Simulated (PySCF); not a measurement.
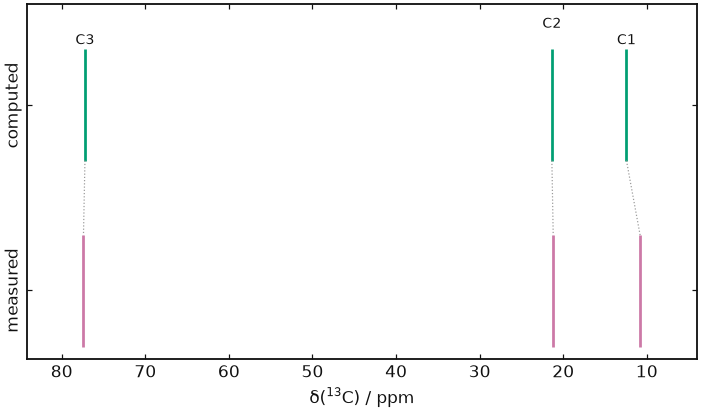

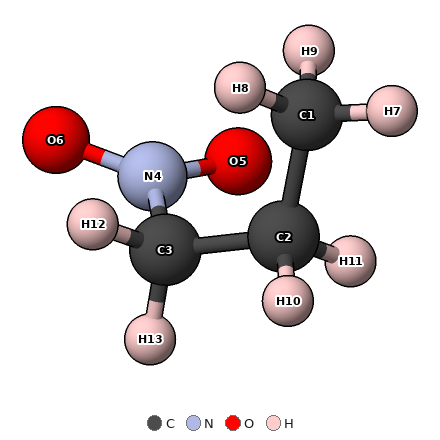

¹³C shifts of C₃H₇NO₂, SMILES CCC[N+](=O)[O-] against TMS: GIAO BHandHLYP/pcSseg-1 (PySCF 2.14.0) for one gas-phase conformer (PBE0-D3(BJ)/def2-SVP, like atoms averaged; labels name one atom of each set) above, published measurements (solution) below; dotted lines join the same nuclei. Only nuclei with a measured value are shown, one named for each set of like atoms.

Is the order of the signals reproduced?

Yes, no dotted lines cross.

Give the values.

| nucleus | computed | measured |
| --- | --- | --- |
| C3 | 77.2 | 77.4 |
| C2 | 21.4 | 21.2 |
| C1 | 12.4 | 10.8 |

Run time: the BHandHLYP/pcSseg-1 NMR shielding run behind this (13 atoms in its input) took 8 s of wall time on one thread of Arm Neoverse V2, with a peak memory of 0.72 GiB. The host was shared, so the time is rough.
